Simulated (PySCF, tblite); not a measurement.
# C₂H₄S: changes of charge

Aim: compute the changes of charge of C₂H₄S (`C1CS1`).

Computed with tblite 0.8.0 and PySCF 2.14.0 and routines of our own; the level stands in each step. Atoms count from 0.

### Step 1. The system as given

7 atoms, charge 0, multiplicity 1; geometry from: start built from the parent or by distance geometry.

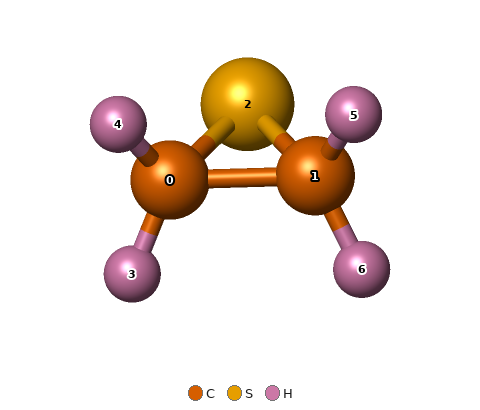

The starting geometry (carbon orange, sulfur amber, hydrogen pink).

### Step 2. Relaxing the molecule with GFN2-xTB

What the job is given:

```
{"job": {"kind": "relax", "xc": "GFN2-xTB", "basis": "xTB"}, "charge": 0, "multiplicity": 1}
C      0.765800    -0.019200    -0.010100
C     -0.765000     0.004500    -0.030500
S      0.011500     1.174000     1.103000
H      1.180400    -0.920200     0.404400
H      1.269000     0.311500    -0.904200
H     -1.213800     0.377200    -0.951900
H     -1.241100    -0.918100     0.335100
```

On the command line:

```console
$ OMP_NUM_THREADS=1 python redox_run.py task.json out
```

This one command runs all jobs of the session in turn.

Output:

```text
step      E/eV     max force
  0    -259.31446    1.541
  1    -259.37346    0.724
  2    -259.41323    0.786
  3    -259.43243    0.500
  4    -259.44757    0.303
  5    -259.45442    0.179
  6    -259.45684    0.115
  7    -259.45778    0.092
  8    -259.45839    0.083
  9    -259.45901    0.071
 10    -259.45936    0.051
 11    -259.45947    0.023
 12    -259.45950    0.020
 13    -259.45953    0.019
 14    -259.45957    0.021
 15    -259.45960    0.015
 16    -259.45961    0.010
 17    -259.45962    0.010
```

The steps of the relaxation:

| step | energy from step 0 (eV) | largest force (eV/Å) |
| --- | --- | --- |
| 0 | 0.0000 | 1.5407 |
| 1 | -0.0590 | 0.7240 |
| 2 | -0.0988 | 0.7858 |
| 3 | -0.1180 | 0.4998 |
| 4 | -0.1331 | 0.3034 |
| 5 | -0.1400 | 0.1786 |
| 6 | -0.1424 | 0.1147 |
| 7 | -0.1433 | 0.0922 |
| 8 | -0.1439 | 0.0826 |
| 9 | -0.1445 | 0.0709 |
| 10 | -0.1449 | 0.0511 |
| 11 | -0.1450 | 0.0228 |
| 12 | -0.1450 | 0.0203 |
| 13 | -0.1451 | 0.0190 |
| 14 | -0.1451 | 0.0215 |
| 15 | -0.1451 | 0.0146 |
| 16 | -0.1452 | 0.0100 |
| 17 | -0.1452 | 0.0097 |

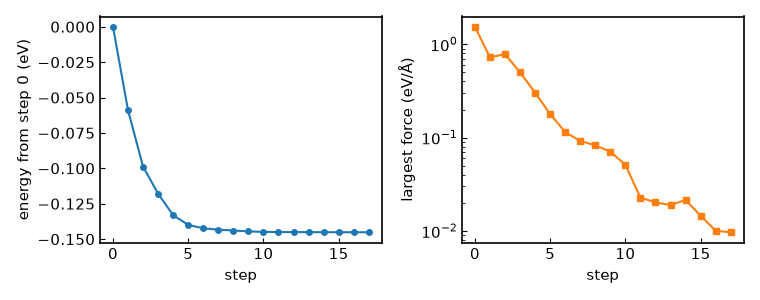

Energy and force, step by step.

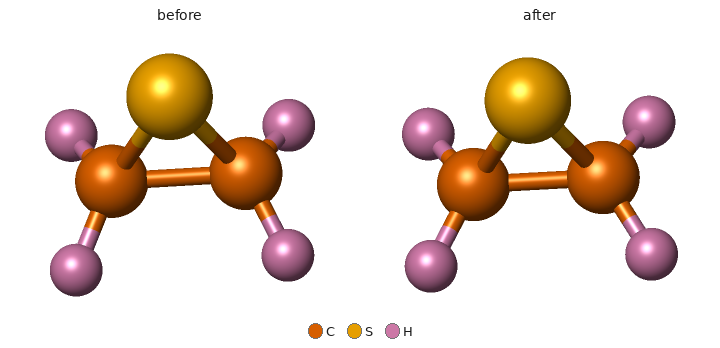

Before and after, at one scale.

Distances of close pairs at the start and the end, largest changes first:

| bond | before (Å) | after (Å) | change (Å) |
| --- | --- | --- | --- |
| C0–C1 | 1.531 | 1.480 | -0.051 |
| C1–H6 | 1.101 | 1.082 | -0.019 |
| C1–H5 | 1.091 | 1.082 | -0.009 |
| C0–H3 | 1.075 | 1.082 | +0.007 |
| C1–S2 | 1.804 | 1.799 | -0.005 |
| C0–H4 | 1.078 | 1.082 | +0.004 |
| C0–S2 | 1.798 | 1.799 | +0.002 |

The end geometry stands in the next job.

### Step 3. Vibrational analysis with GFN2-xTB

What the job is given:

```
{"job": {"kind": "ir", "xc": "GFN2-xTB", "basis": "xTB"}, "charge": 0, "multiplicity": 1}
C      0.741261    -0.070370    -0.048125
C     -0.738505    -0.043739    -0.079794
S     -0.001763     1.126011     1.071698
H      1.235509    -0.903549     0.433327
H      1.286723     0.356637    -0.878962
H     -1.233429     0.402287    -0.931799
H     -1.283129    -0.857469     0.379500
```

Output:

```text
mode    cm-1     km/mol
  1     694.4      0.49
  2     726.8      2.44
  3     814.8      0.52
  4     863.6      0.00
  5     924.4      0.20
  6    1022.7      5.07
  7    1036.3     10.56
  8    1129.9      0.00
  9    1184.4     12.39
 10    1408.8      0.01
 11    1442.3      1.10
 12    3052.3      2.16
 13    3059.3      0.06
 14    3060.2     11.77
 15    3077.9     14.14
ZPE 140.550  H(298)-E 151.836  G(298)-E 75.968 kJ/mol  S 254.46 J/(mol K)
```

Which atoms move in the most intense modes:

| cm⁻¹ | km/mol | atoms |
| --- | --- | --- |
| 727 | 2.4 | C1 38 %, C0 38 %, S2 14 % |
| 1023 | 5.1 | H5 24 %, H6 24 %, H3 22 %, H4 22 % |
| 1036 | 10.6 | H4 20 %, H3 20 %, H5 18 %, H6 18 % |
| 1184 | 12.4 | C1 37 %, C0 37 % |
| 1442 | 1.1 | H6 20 %, H5 20 %, H3 20 %, H4 20 % |
| 3052 | 2.2 | H3 33 %, H4 29 %, H5 18 %, H6 16 % |
| 3060 | 11.8 | H5 34 %, H6 28 %, H4 18 %, H3 16 % |
| 3078 | 14.1 | H6 25 %, H5 24 %, H4 21 %, H3 20 % |

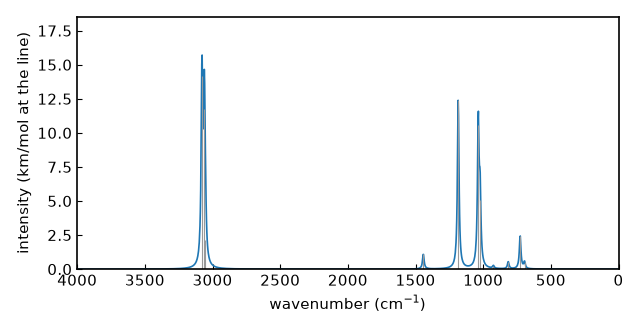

The infrared spectrum from these modes, unscaled. Lines are broadened to a width of 14 cm⁻¹ (Lorentzian).

### Step 4. Geometry optimisation at PBE0-D3(BJ)/ma-def2-SVP

The job, as its differences from that of step 3:

```diff
@@ -1,2 +1,2 @@
-{"job": {"kind": "ir", "xc": "GFN2-xTB", "basis": "xTB"}, "charge": 0, "multiplicity": 1}
+{"job": {"xc": "PBE0", "basis": "ma-def2-SVP", "d3": "d3bj", "grid": 1, "kind": "geom"}, "charge": 0, "multiplicity": 1}
 C      0.741261    -0.070370    -0.048125
```

Output:

```text
step   0  E = -476.37468827  max force = 0.008178
step   1  E = -476.37531190  max force = 0.001539
step   2  E = -476.37531616  max force = 0.000072
optimisation converged
```

Wall time 4.7 s (1 thread of Arm Neoverse V1, shared host).

The steps of the relaxation:

| step | energy from step 0 (eV) | largest force component (eV/Å) |
| --- | --- | --- |
| 0 | 0.0000 | 0.4205 |
| 1 | -0.0170 | 0.0791 |
| 2 | -0.0171 | 0.0037 |

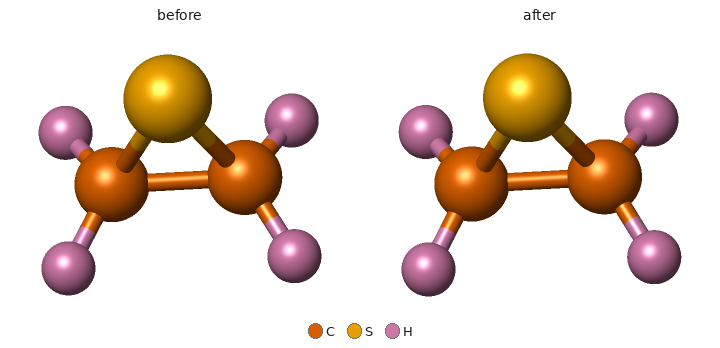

Before and after, at one scale.

Close pairs (by a distance rule), those that changed most:

| bond | before (Å) | after (Å) | change (Å) |
| --- | --- | --- | --- |
| C1–H6 | 1.082 | 1.095 | +0.013 |
| C1–H5 | 1.082 | 1.095 | +0.013 |
| C0–H4 | 1.082 | 1.095 | +0.013 |
| C0–H3 | 1.082 | 1.095 | +0.013 |
| C1–S2 | 1.799 | 1.811 | +0.012 |
| C0–S2 | 1.799 | 1.811 | +0.012 |
| C0–C1 | 1.480 | 1.479 | -0.001 |

The final coordinates are the input of the step that follows.

| at the end point | value |
| --- | --- |
| point group (found at 0.08 Å tolerance) | C2v |
| rotational constants (GHz, main isotopes) | 22.038, 10.853, 8.066 |
| dipole moment (D) | 2.09 |

### Step 5. Harmonic vibrations (C₂H₄S): PBE0-D3(BJ)/ma-def2-SVP

What the job is given:

```
{"job": {"xc": "PBE0", "basis": "ma-def2-SVP", "d3": "d3bj", "grid": 2, "kind": "hessian"}, "charge": 0, "multiplicity": 1}
C      0.740279    -0.065143    -0.042632
C     -0.738151    -0.038973    -0.075753
S     -0.003550     1.138770     1.087773
H      1.233823    -0.917323     0.435526
H      1.286003     0.360296    -0.890945
H     -1.230119     0.404765    -0.947249
H     -1.282357    -0.872738     0.379346
```

Output:

```text
coarse grid: 6280 points
cycle   1  E = -476.3199765688  dE =  2.593e-01  |g| = 1.415e-01  |ddm| = 2.719e+00
cycle   2  E = -476.3236880684  dE = -3.711e-03  |g| = 1.145e-01  |ddm| = 4.862e-01
cycle   3  E = -476.3279072688  dE = -4.219e-03  |g| = 2.704e-02  |ddm| = 2.280e-01
cycle   4  E = -476.3280504138  dE = -1.431e-04  |g| = 1.505e-02  |ddm| = 4.252e-02
cycle   5  E = -476.3281095537  dE = -5.914e-05  |g| = 2.867e-03  |ddm| = 1.713e-02
cycle   6  E = -476.3281119433  dE = -2.390e-06  |g| = 3.016e-04  |ddm| = 5.031e-03
final grid: 55656 points
cycle   7  E = -476.3753229114  dE = -5.010e-06  |g| = 7.491e-03  |ddm| = 2.289e-02
cycle   8  E = -476.3753002977  dE =  2.261e-05  |g| = 1.157e-02  |ddm| = 1.938e-02
cycle   9  E = -476.3753379603  dE = -3.766e-05  |g| = 4.080e-04  |ddm| = 1.284e-02
cycle  10  E = -476.3753380188  dE = -5.843e-08  |g| = 3.385e-05  |ddm| = 7.495e-04
cycle  11  E = -476.3753380190  dE = -2.382e-10  |g| = 1.608e-05  |ddm| = 6.843e-05
cycle  12  E = -476.3753380191  dE = -7.469e-11  |g| = 3.380e-06  |ddm| = 2.982e-05
converged SCF energy = -476.3753380191

mode    cm-1
  1     675.9
  2     711.8
  3     832.5
  4     893.2
  5     953.5
  6    1038.6
  7    1068.3
  8    1173.5
  9    1174.0
 10    1441.2
 11    1478.0
 12    3141.4
 13    3143.2
 14    3238.9
 15    3248.4
ZPE 144.822  H(298)-E 156.073  G(298)-E 80.202 kJ/mol  S 254.47 J/(mol K)
```

Run time: 39 s. Hardware: 1 thread of Arm Neoverse V1, shared host; peak memory 1.1 GiB.

Zero-point energy 144.82 kJ/mol (xTB gave 140.55).

### Step 6. Single point (C₂H₄S): wB97X-D3(BJ)/ma-def2-TZVP

Geometry: PBE0-D3(BJ)/ma-def2-SVP.

The job, as its differences from that of step 5:

```diff
@@ -1,2 +1,2 @@
-{"job": {"xc": "PBE0", "basis": "ma-def2-SVP", "d3": "d3bj", "grid": 2, "kind": "hessian"}, "charge": 0, "multiplicity": 1}
+{"job": {"kind": "sp", "xc": "wB97X", "basis": "ma-def2-TZVP", "d3": "d3bj", "grid": 2}, "charge": 0, "multiplicity": 1}
 C      0.740279    -0.065143    -0.042632
```

Output:

```text
coarse grid: 6280 points
cycle   1  E = -476.8553437126  dE =  3.886e-01  |g| = 2.846e-01  |ddm| = 1.803e+00
cycle   2  E = -476.8661621672  dE = -1.082e-02  |g| = 2.718e-01  |ddm| = 4.823e-01
cycle   3  E = -476.8844010976  dE = -1.824e-02  |g| = 2.616e-02  |ddm| = 1.914e-01
cycle   4  E = -476.8846578896  dE = -2.568e-04  |g| = 7.679e-03  |ddm| = 4.301e-02
cycle   5  E = -476.8846929709  dE = -3.508e-05  |g| = 2.940e-03  |ddm| = 2.065e-02
cycle   6  E = -476.8846973735  dE = -4.403e-06  |g| = 1.089e-03  |ddm| = 6.653e-03
final grid: 55656 points
cycle   7  E = -476.8818779581  dE = -2.096e-05  |g| = 2.845e-03  |ddm| = 2.037e-02
cycle   8  E = -476.8818784528  dE = -4.947e-07  |g| = 2.748e-03  |ddm| = 3.298e-03
cycle   9  E = -476.8818802022  dE = -1.749e-06  |g| = 1.758e-04  |ddm| = 1.748e-03
cycle  10  E = -476.8818802301  dE = -2.787e-08  |g| = 6.462e-05  |ddm| = 4.770e-04
cycle  11  E = -476.8818802334  dE = -3.345e-09  |g| = 1.795e-05  |ddm| = 1.857e-04
converged SCF energy = -476.8818802334
```

Wall time 3.2 s (1 thread of Arm Neoverse V1, shared host); peak memory 0.54 GiB.

### Step 7. Single point (C2H4S+ (doublet)): wB97X-D3(BJ)/ma-def2-TZVP

Geometry: PBE0-D3(BJ)/ma-def2-SVP, that of another charge or spin state.

The job, as its differences from that of step 6:

```diff
@@ -1,2 +1,2 @@
-{"job": {"kind": "sp", "xc": "wB97X", "basis": "ma-def2-TZVP", "d3": "d3bj", "grid": 2}, "charge": 0, "multiplicity": 1}
+{"job": {"kind": "sp", "xc": "wB97X", "basis": "ma-def2-TZVP", "d3": "d3bj", "grid": 2}, "charge": 1, "multiplicity": 2}
 C      0.740279    -0.065143    -0.042632
```

Output:

```text
final grid: 55656 points
cycle   1  E = -476.5328171364  dE = -3.653e-02  |g| = 1.836e-01  |ddm| = 4.935e-01
cycle   2  E = -476.5409611483  dE = -8.144e-03  |g| = 1.294e-01  |ddm| = 2.651e-01
cycle   3  E = -476.5475990431  dE = -6.638e-03  |g| = 1.587e-02  |ddm| = 1.015e-01
cycle   4  E = -476.5477434602  dE = -1.444e-04  |g| = 4.993e-03  |ddm| = 1.289e-02
cycle   5  E = -476.5477782870  dE = -3.483e-05  |g| = 1.451e-03  |ddm| = 7.758e-03
cycle   6  E = -476.5477828841  dE = -4.597e-06  |g| = 3.959e-04  |ddm| = 2.855e-03
cycle   7  E = -476.5477833177  dE = -4.336e-07  |g| = 1.333e-04  |ddm| = 1.036e-03
cycle   8  E = -476.5477833737  dE = -5.599e-08  |g| = 5.983e-05  |ddm| = 3.536e-04
cycle   9  E = -476.5477833865  dE = -1.278e-08  |g| = 1.827e-05  |ddm| = 2.000e-04
cycle  10  E = -476.5477833876  dE = -1.090e-09  |g| = 4.535e-06  |ddm| = 6.634e-05
converged SCF energy = -476.5477833876
```

Wall time 6.6 s (1 thread of Arm Neoverse V1, shared host); peak memory 0.56 GiB.

### Step 8. Relaxing the molecule with GFN2-xTB

This step treats C₂H₄S+ (doublet), labelled `C1C[S+]1` (the label fixes atoms and charge, not where charge and spin sit).

What the job is given:

```
{"job": {"kind": "relax", "xc": "GFN2-xTB", "basis": "xTB"}, "charge": 1, "multiplicity": 2}
C      0.756500    -0.071300    -0.047900
C     -0.748900    -0.030300    -0.098800
S      0.013900     1.131200     1.091000
H      1.231300    -0.902700     0.414900
H      1.282800     0.356500    -0.879600
H     -1.241100     0.403000    -0.956000
H     -1.281900    -0.866900     0.368300
```

Output:

```text
step      E/eV     max force
  0    -245.78954    1.620
  1    -245.83194    0.441
  2    -245.83898    0.271
  3    -245.84329    0.146
  4    -245.84457    0.133
  5    -245.84688    0.107
  6    -245.84757    0.073
  7    -245.84788    0.049
  8    -245.84800    0.034
  9    -245.84807    0.021
 10    -245.84809    0.015
 11    -245.84810    0.010
 12    -245.84811    0.007
```

Step by step:

| step | energy from step 0 (eV) | largest force (eV/Å) |
| --- | --- | --- |
| 0 | 0.0000 | 1.6201 |
| 1 | -0.0424 | 0.4410 |
| 2 | -0.0494 | 0.2714 |
| 3 | -0.0538 | 0.1458 |
| 4 | -0.0550 | 0.1327 |
| 5 | -0.0573 | 0.1068 |
| 6 | -0.0580 | 0.0731 |
| 7 | -0.0583 | 0.0492 |
| 8 | -0.0585 | 0.0338 |
| 9 | -0.0585 | 0.0210 |
| 10 | -0.0586 | 0.0145 |
| 11 | -0.0586 | 0.0105 |
| 12 | -0.0586 | 0.0073 |

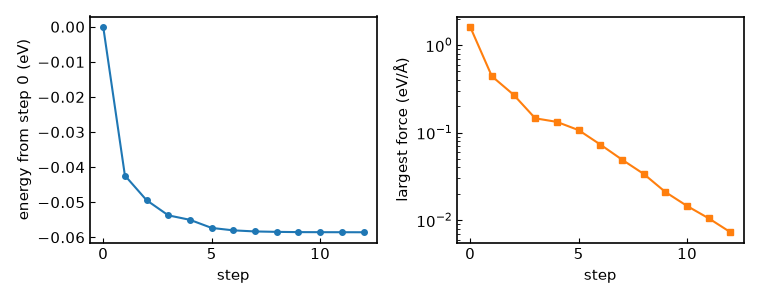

Energy and largest force along the relaxation.

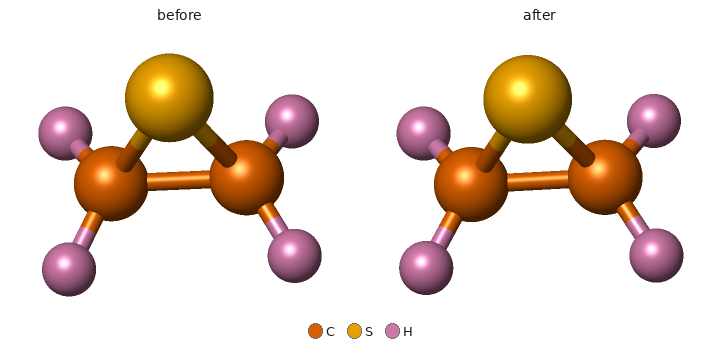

The geometry before (left) and after (right).

Distances of close pairs at the start and the end, largest changes first:

| bond | before (Å) | after (Å) | change (Å) |
| --- | --- | --- | --- |
| C1–S2 | 1.829 | 1.781 | -0.048 |
| C0–S2 | 1.815 | 1.781 | -0.034 |
| C0–H3 | 1.063 | 1.086 | +0.022 |
| C0–C1 | 1.507 | 1.487 | -0.020 |
| C0–H4 | 1.073 | 1.086 | +0.013 |
| C1–H6 | 1.096 | 1.086 | -0.010 |
| C1–H5 | 1.079 | 1.086 | +0.007 |

The final coordinates are the input of the step that follows.

### Step 9. Harmonic vibrations with GFN2-xTB

What the job is given:

```
{"job": {"kind": "ir", "xc": "GFN2-xTB", "basis": "xTB"}, "charge": 1, "multiplicity": 2}
C      0.745158    -0.067241    -0.053109
C     -0.741465    -0.038271    -0.085904
S     -0.000249     1.108251     1.058149
H      1.257176    -0.900764     0.417931
H      1.311295     0.359436    -0.875477
H     -1.253488     0.408011    -0.933123
H     -1.305833    -0.849958     0.363443
```

Output:

```text
mode    cm-1     km/mol
  1     680.5      2.75
  2     691.3     42.10
  3     749.8      9.58
  4     791.0      0.00
  5     841.8      2.52
  6    1022.9      6.58
  7    1036.3     12.39
  8    1096.2      0.00
  9    1176.2      0.18
 10    1344.9     75.33
 11    1396.3     11.15
 12    3027.3     61.66
 13    3030.7      1.58
 14    3032.0     47.74
 15    3045.4     60.47
ZPE 137.347  H(298)-E 148.853  G(298)-E 71.000 kJ/mol  S 261.12 J/(mol K)
```

Which atoms move in the most intense modes:

| cm⁻¹ | km/mol | atoms |
| --- | --- | --- |
| 691 | 42.1 | C0 37 %, C1 36 %, S2 15 % |
| 750 | 9.6 | H4 25 %, H3 25 %, H6 25 %, H5 25 % |
| 1036 | 12.4 | H5 19 %, H6 19 %, H4 18 %, H3 18 % |
| 1345 | 75.3 | H3 23 %, H4 23 %, H6 23 %, H5 23 % |
| 1396 | 11.2 | H6 19 %, H5 19 %, H4 19 %, H3 19 % |
| 3027 | 61.7 | H6 37 %, H5 30 %, H3 16 %, H4 13 % |
| 3032 | 47.7 | H3 41 %, H4 24 %, H5 21 % |
| 3045 | 60.5 | H3 25 %, H4 25 %, H5 21 %, H6 19 % |

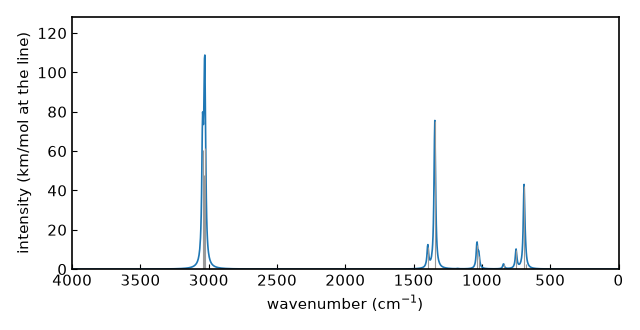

The infrared spectrum from these modes, unscaled. Lines are broadened to a width of 14 cm⁻¹ (Lorentzian).

### Step 10. Geometry optimisation at PBE0-D3(BJ)/ma-def2-SVP

This step treats C₂H₄S+ (doublet), labelled `C1C[S+]1` (the label fixes atoms and charge, not where charge and spin sit).

The job, as its differences from that of step 9:

```diff
@@ -1,2 +1,2 @@
-{"job": {"kind": "ir", "xc": "GFN2-xTB", "basis": "xTB"}, "charge": 1, "multiplicity": 2}
+{"job": {"xc": "PBE0", "basis": "ma-def2-SVP", "d3": "d3bj", "grid": 1, "kind": "geom"}, "charge": 1, "multiplicity": 2}
 C      0.745158    -0.067241    -0.053109
```

Output:

```text
step   0  E = -476.04227022  max force = 0.014021
step   1  E = -476.04426833  max force = 0.003514
step   2  E = -476.04429808  max force = 0.000296
step   3  E = -476.04429858  max force = 0.000043
optimisation converged
```

Run time: 9.3 s. Hardware: 1 thread of Arm Neoverse V1, shared host.

Step by step:

| step | energy from step 0 (eV) | largest force component (eV/Å) |
| --- | --- | --- |
| 0 | 0.0000 | 0.7210 |
| 1 | -0.0544 | 0.1807 |
| 2 | -0.0552 | 0.0152 |
| 3 | -0.0552 | 0.0022 |

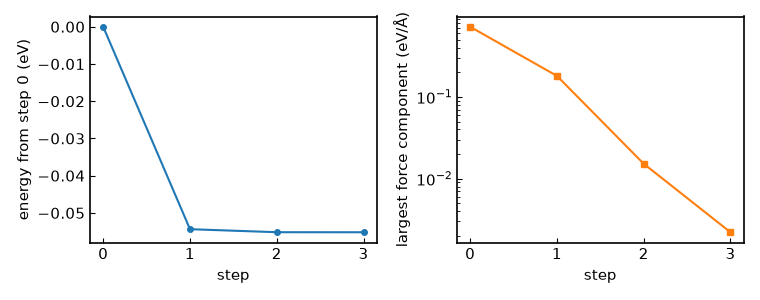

Energy and largest force along the relaxation.

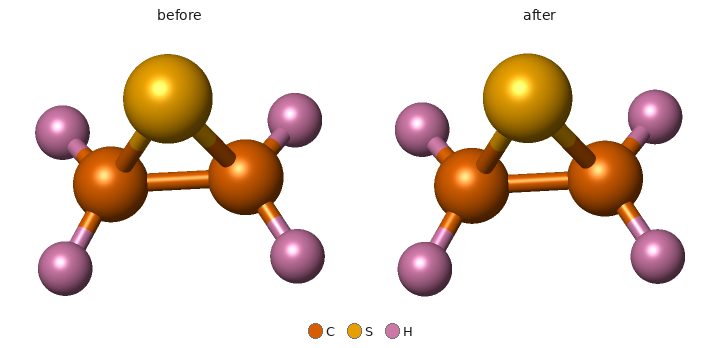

Before and after, at one scale.

Distances of close pairs at the start and the end, largest changes first:

| bond | before (Å) | after (Å) | change (Å) |
| --- | --- | --- | --- |
| C0–S2 | 1.781 | 1.817 | +0.036 |
| C1–S2 | 1.781 | 1.817 | +0.036 |
| C0–C1 | 1.487 | 1.468 | -0.019 |
| C0–H3 | 1.086 | 1.099 | +0.014 |
| C0–H4 | 1.086 | 1.099 | +0.014 |
| C1–H5 | 1.086 | 1.099 | +0.013 |
| C1–H6 | 1.086 | 1.099 | +0.013 |

The final coordinates are the input of the step that follows.

| at the end point | value |
| --- | --- |
| point group (found at 0.08 Å tolerance) | C2v |
| rotational constants (GHz, main isotopes) | 21.914, 10.883, 8.076 |
| ⟨S²⟩ | 0.755 |

(Part 1 of 2 ends here.)
